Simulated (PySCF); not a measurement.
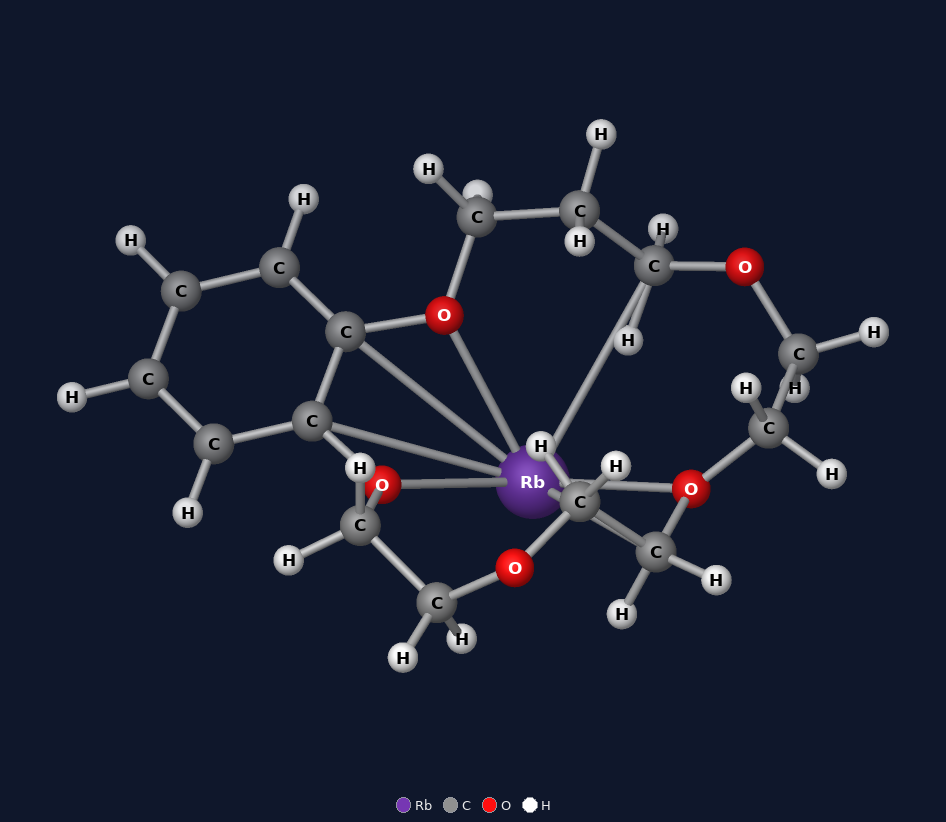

The species has charge +1 and is a spin singlet. The computed structure is the end point of a GFN2-xTB optimisation. No frequency run is at hand to confirm it as a minimum. Method: PBE/def2-SVP, gas phase, core potentials on Rb (PySCF 2.14.0). Excitations: vertical, Tamm–Dancoff approximation.

Predict the main results.

The species is C15H22O5Rb(+).
- HOMO energy (Kohn–Sham orbital): −8.53 eV
- LUMO energy (Kohn–Sham orbital): −4.19 eV
- HOMO–LUMO gap: 4.34 eV
- mean static polarisability: 191.7 bohr³
- lowest vertical singlet excitation: 4.40 eV
- its oscillator strength: 0.004
- brightest of the 8 lowest singlets: 5.02 eV
- its oscillator strength: 0.02

The geometry is semi-empirical. Around Rb such bond lengths and angles can be off by a tenth of an ångström or more and by several degrees, and values that hang on the shape move with them.

The PySCF run behind this (43 atoms in its input) took 47 s (wall time) on 2 threads of Arm Neoverse V1, with a peak memory of 1.4 GiB. The host was shared, so the time is rough.
